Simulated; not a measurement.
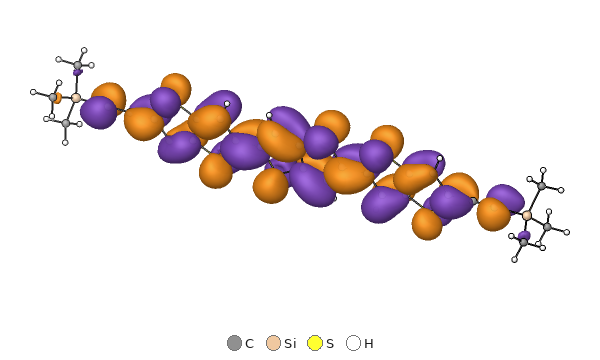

Figure. C28H24S6Si2 (SMILES C[Si](C)(C)C#Cc1cc2sc(-c3cc4sc(-c5cc6sc(C#C[Si](C)(C)C)cc6s5)cc4s3)cc2s1). The LUMO at ±0.04 Å⁻³ᐟ² (orange and purple are the two phases), seen at a tilt.

Geometry: PBE-D4/def2-SVP; not at a stationary point (largest force 1.2 eV/Å).

Level of theory: RKS PBE0-D4/def2-SVP.

C28H24S6Si2 (SMILES C[Si](C)(C)C#Cc1cc2sc(-c3cc4sc(-c5cc6sc(C#C[Si](C)(C)C)cc6s5)cc4s3)cc2s1), 60 atoms.

> What is the character of this orbital?

No atom holds more than about 10 % of it (Hirshfeld); by element the shares are C 75 % and S 20 %. Its energy is −2.52 eV.

A run of the PBE0-D4/def2-SVP single point behind this (60 atoms in its input) took 14 s of wall time on one NVIDIA H100 GPU, with 2 threads of AMD EPYC 7R13. The host and GPU were shared with other jobs. The program was a development build.
